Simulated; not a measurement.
**Field-gradient calculation, with input and output: GaO**

- system: GaO (8 atoms in the cell)
- method: DFT PBE, scalar-relativistic, plane waves, PAW, no spin polarisation

It belongs to a series of runs on one base structure; here: field gradients and polarisation. Figures and captions count atoms from 1; the log counts them from 0 in places.

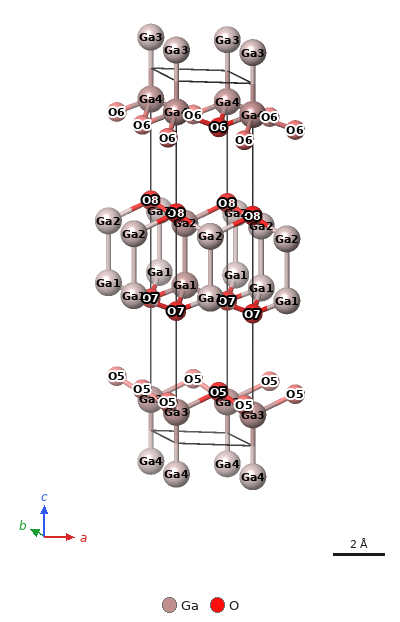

The structure (ball-and-stick view of the cell of the calculation, seen slightly off an axis; neighbours outside the cell are drawn fainter; atoms are numbered from 1 in the order of the input). An atom can appear more than once, as a periodic image.

**The input**
```yaml
crystal:
  lattice:
    - [3.1008134246, 0.0, 0.0]
    - [-1.5504067123, 2.6853831981, 0.0]
    - [0.0, 0.0, 14.6629073809]
  atoms:
    - { symbol: Ga, position: [0.3333333333, 0.6666666667, 0.4145854006] }
    - { symbol: Ga, position: [0.3333333333, 0.6666666667, 0.5854145994] }
    - { symbol: Ga, position: [0.0, 0.0, 0.0854153184] }
    - { symbol: Ga, position: [0.0, 0.0, 0.9145846816] }
    - { symbol: O, position: [0.6666666667, 0.3333333333, 0.135297821] }
    - { symbol: O, position: [0.6666666667, 0.3333333333, 0.864702179] }
    - { symbol: O, position: [0.0, 0.0, 0.3646762461] }
    - { symbol: O, position: [0.0, 0.0, 0.6353237539] }
basis:
  ecutwfc: 420
kpoints:
  mp_grid: { grid: [12, 12, 2] }
hamiltonian:
  xc: pbe
scf:
  occupations: { method: fixed }
output:
  forces: true
  stress: true
  eigenvalues: true
  efg: {}
  polarization: {}
checkpoint:
  read: start.run
  write: ck
  compress: false
  write_wavefunctions: false
  write_every: 100000
```

Run on 2 threads of Arm Neoverse V2, 24 GiB of memory available, shared host.

Run as:
```bash
dft run input.yaml --threads 2 --pin off --max-ram 6144MiB --backend cpu --events-out ev --progress --plain --runs-dir out
```

**The program's output**
```
Engine: dft, aarch64-unknown-linux-gnu
Pseudopotentials: kind: paw
Pseudopotential: Ga, paw, valence charge 13, recommended cutoff 420 eV (normal), Ga.paw
Pseudopotential: O, paw, valence charge 6, recommended cutoff 420 eV (normal), O.paw
Functional definition: PBE
  parameter kappa = 0.804
  parameter beta = 0.06672455060314922
  exchange = pbe_x(kappa = kappa, mu = beta*pi^2/3)
  correlation = pbe_c(beta = beta)
Crystal: 8 atoms, lattice volume = 122.096 Å³
Basis set: ecut = 420 eV, 2353 PW (Γ), exchange–correlation on 48×48×200 points (8 copies of the dense FFT grid, shifted against one another)
Bands: 46, of which v1, the nominal top of the filled ones, is band 38 counted from 1 (37 counted from 0)
Symmetry: 12 space group operations
Space group: P-6m2 (ITA 187), of the structure as read, at distance tolerance 5.0e-5 Å
k-points: 38 of 288 (time reversal used)
Non-local potential: Ga, projectors of the file, l = 0: 2, l = 1: 2, l = 2: 3, l = 3: 1
Non-local potential: O, projectors of the file, l = 0: 2, l = 1: 2, l = 2: 1
PAW form: soft (Blöchl's): semilocal exchange-correlation on the pseudo side does not see the compensation charge
PAW one-centre angular grid: Ga, 590 points (default); XC on 64 Gauss nodes
PAW one-centre angular grid: O, 110 points (default); XC on 64 Gauss nodes
Initial density: read from a saved state, or passed on in memory by an earlier SCF of this step, an earlier step, the calling program or the single point that the run made first
Initial wavefunctions: pseudopotential atomic-orbital guess
Functional: x = pbe(κ = 0.804, μ = 0.2195149727645171), c = pbe(β = 0.06672455060314922)
iter 1 solved again at ethr=4.68e-8 eV; its pass at ethr=3.10e-3 eV (dr2=3.56e-5 eV) is discarded
SCF iter   1: F=—  HF=-17403.402043 eV  |F-HF|=—  |Δ(HF+E_count)|=         —  Δρ=3.71e-7  dr2=2.48e-10  ethr=4.68e-8  ⟨swp⟩=4.0  Hψ=10541  notcnv=0  defer=228
eigensolver tolerance schedule: the retry pair's looser diagonalisation over-reported the residual by 143263.33 of it (diagonalisation noise at an unbounded share of the residual, at the tolerance the schedule requests for it); recorded, not acted on — ethr = c·dr2/N_el stays at c = 1.0e-1
preconditioner: auto → Resta (q_TF=auto, 2.521 Å⁻¹)  ε∞=4.2  [insulator: Δε(μ)=1.319 eV  Ē_g=16.320 eV  n_scr=40 (ndim 8)  ℏωp=29.3 eV  f_vac=0.181  ε∞_Penn≈4.2]
SCF iter   2: F=-17403.402043 eV  HF=-17403.402043 eV  |F-HF|=5.46e-11  |Δ(HF+E_count)|=   5.59e-8  Δρ=2.19e-7  dr2=5.98e-11  ethr=1.00e-12  ⟨swp⟩=11.7  Hψ=8227  notcnv=0
SCF 1 converged in 2 iterations: F = -17403.402043 eV  dr2 = 5.98e-11
  greatest PAW one-centre occupation: 0.996 electrons in one spin orbital (limit 2), on the Ga atom at site 1 (counted from 0), in its partial waves of l = 2
NSCF: frozen V_eff on 41 k-points
NSCF: frozen V_eff on 57 k-points
SCF converged after 2 iterations
Free energy (F): -17403.402043 eV
Harris-Foulkes:  -17403.402043 eV  (|F-HF|=5.46e-11)
Internal energy: -17403.402043 eV  (E = F + TS)
E sigma→0 (E₀):  -17403.402043 eV
Fermi energy:    5.393873 eV
--- Per-component energies (eV) ---
  E_band       = -366.205693
  E_kinetic    = 1159.099584
  E_local      = -11019.113694  (includes V_loc(G=0)·N_el)
  E_nonlocal   = 1905.502617
  E_hartree    = 5002.232007
  E_xc         = -566.586099
  E_vxc        = -602.707100  (∫ρ·V_xc dr)
  E_paw        = -8602.704220  (= ΣΔE_a)
  E_vpaw       = -1813.459760  (= ΣTr[D̂ρ^β])
  E_aug_tail   = 0.009344  (compensation charges beyond the density's cutoff)
  E_ewald      = -5281.841582
  E_smearing   = -0.000000  (= −TS)
  E_closure    = 0.000000  (closes the sum)
  Σ components = -17403.402043   (vs F -17403.402043, Δ=0.00e0)
--- Forces (eV/Å), atoms counted from 1 ---
  atom   1  Ga    -0.00000000     0.00000000    -0.00026121
  atom   2  Ga     0.00000000     0.00000000     0.00026121
  atom   3  Ga    -0.00000000     0.00000000     0.00025855
  atom   4  Ga    -0.00000000     0.00000000    -0.00025855
  atom   5  O      0.00000000     0.00000000    -0.00023497
  atom   6  O      0.00000000     0.00000000     0.00023497
  atom   7  O     -0.00000000     0.00000000     0.00022956
  atom   8  O     -0.00000000     0.00000000    -0.00022956
  max |Σ_I F_I| component: 3.33e-16 eV/Å
--- Stress (GPa, compression-positive) ---
       -0.000955       0.000000       0.000000
       -0.000000      -0.000955       0.000000
        0.000000       0.000000       0.004798
  P = ⅓ Tr σ = 0.0010 GPa (0.010 kbar)
--- PAW observables at the nuclei: V_zz in 10²¹ V/m², potentials from the cell's mean, atoms counted from 1 ---
  atom   1  Ga V_zz =    -5.197161   η = 0.0000   by run symmetry: allowed
            electrostatic potential = -4129.502487 V   contact ρ = none
  atom   2  Ga V_zz =    -5.197161   η = 0.0000   by run symmetry: allowed
            electrostatic potential = -4129.502487 V   contact ρ = none
  atom   3  Ga V_zz =    -5.194004   η = 0.0000   by run symmetry: allowed
            electrostatic potential = -4129.526478 V   contact ρ = none
  atom   4  Ga V_zz =    -5.194004   η = 0.0000   by run symmetry: allowed
            electrostatic potential = -4129.526478 V   contact ρ = none
  atom   5  O  V_zz =    -6.977875   η = 0.0000   by run symmetry: allowed
            electrostatic potential = -621.222479 V   contact ρ = none
  atom   6  O  V_zz =    -6.977875   η = 0.0000   by run symmetry: allowed
            electrostatic potential = -621.222479 V   contact ρ = none
  atom   7  O  V_zz =    -6.953041   η = 0.0000   by run symmetry: allowed
            electrostatic potential = -621.198900 V   contact ρ = none
  atom   8  O  V_zz =    -6.953041   η = 0.0000   by run symmetry: allowed
            electrostatic potential = -621.198900 V   contact ρ = none
--- Band table (eV; the first three rows and the last of 38) ---
  k-point 0: bands = ["-13.2567", "-13.2206", "-13.1901", "-13.1534", "-8.3179", "-8.3179", "-8.2944", "-8.2944", "-8.2807", "-8.2807", "-8.2573", "-8.2573", "-8.1995", "-8.1740", "-8.0552", "-8.0552", "-8.0313", "-8.0313", "-7.9236", "-7.9236", "-7.8997", "-7.8997", "-7.8298", "-7.8031", "-1.2177", "-1.1327", "1.9091", "2.2289", "3.3751", "3.3751", "3.3988", "3.3988", "3.4133", "3.4133", "3.4372", "3.4372", "4.4948", "5.0977", "6.7127", "7.2868", "9.7747", "10.1510", "13.5389", "14.8851", "15.0118", "15.7953"]
  k-point 1: bands = ["-13.2517", "-13.2324", "-13.1781", "-13.1587", "-8.3179", "-8.3179", "-8.2944", "-8.2944", "-8.2808", "-8.2808", "-8.2573", "-8.2573", "-8.1991", "-8.1746", "-8.0552", "-8.0552", "-8.0313", "-8.0313", "-7.9236", "-7.9236", "-7.8997", "-7.8997", "-7.8287", "-7.8042", "-1.1888", "-1.1638", "2.0472", "2.0726", "3.3757", "3.3757", "3.3960", "3.3960", "3.4157", "3.4157", "3.4360", "3.4360", "4.7675", "4.7920", "7.0062", "7.0284", "9.9549", "9.9772", "13.9380", "13.9479", "15.7975", "15.7975"]
  k-point 2: bands = ["-13.2176", "-13.1821", "-13.1541", "-13.1181", "-8.3157", "-8.3040", "-8.2922", "-8.2805", "-8.2669", "-8.2662", "-8.2435", "-8.2428", "-8.1817", "-8.1563", "-8.0610", "-8.0557", "-8.0370", "-8.0318", "-7.9357", "-7.9250", "-7.9118", "-7.9011", "-7.8067", "-7.7805", "-1.1265", "-1.0478", "1.9219", "2.1647", "2.9796", "3.0290", "3.0510", "3.1384", "3.2968", "3.3214", "3.3410", "3.3657", "4.6940", "5.1860", "7.1431", "7.6479", "10.0314", "10.4542", "13.5465", "14.7781", "14.8611", "15.0538"]
  k-point 37: bands = ["-12.6238", "-12.6041", "-12.6020", "-12.5823", "-8.2484", "-8.2246", "-8.1889", "-8.1646", "-8.1327", "-8.1088", "-8.1000", "-8.0762", "-8.0609", "-8.0373", "-8.0213", "-7.9976", "-7.9836", "-7.9598", "-7.8249", "-7.8007", "-7.4172", "-7.3933", "-7.3317", "-7.3078", "-0.9673", "-0.9457", "-0.3941", "-0.3724", "0.4042", "0.4248", "0.7748", "0.7949", "2.8558", "2.8815", "3.2928", "3.3202", "5.3484", "5.3757", "9.1105", "9.1337", "11.0593", "11.0884", "11.9373", "11.9627", "13.2903", "13.3122"]
--- Formal polarisation (Berry phase): one branch of a lattice of values; only differences between neighbouring runs are physical ---
  axis  mesh            electronic          ionic      p = total  spread (rad)  least overlap  resolved gap  δp at fixed H ≤   (phases in cycles; p mod 1; gap in eV; gap and δp judge the states as solved, not the mesh's step, its correction or the SCF's stop)
  b1    12×12×2        -0.00000000    16.66666667    16.66666667      0.113532         0.9501        1.6150           1.1e-5
  b2    12×12×2         0.00000000    21.33333333    21.33333333      0.113532         0.9501        1.6150           1.1e-5
  b3    12×12×2        -1.00000000    38.00000000    37.00000000      0.000000         0.9152        1.6150           2.2e-6
  quantum along a1:   0.02539649 e/Å² =    40.689658 µC/cm²
  quantum along a2:   0.02539649 e/Å² =    40.689658 µC/cm²
  quantum along a3:   0.12009311 e/Å² =   192.410377 µC/cm²
  P = (  0.15237892,   0.46920539,   4.44344513) e/Å² = (  244.137945,   751.749912,  7119.183954) µC/cm²  (mod the quanta)
```

**Key numbers**

- outcome: converged
- space group (tolerance 0.01 Å): P-6m2 (187)
- electrons treated: 76
- free energy: −17403.4020 eV
- Fermi energy: 5.394 eV
- gap on the k-point mesh: 1.32 eV
- pressure: 0.00 GPa
- field gradient V_zz (10²¹ V/m²): Ga −5.20, Ga −5.20, Ga −5.19, Ga −5.19, O −6.98, O −6.98, O −6.95, O −6.95
- largest force (length of the vector): under 0.001 eV/Å
- wall time: 44 s (CPU time 85 s)
- peak memory: 0.82 GiB
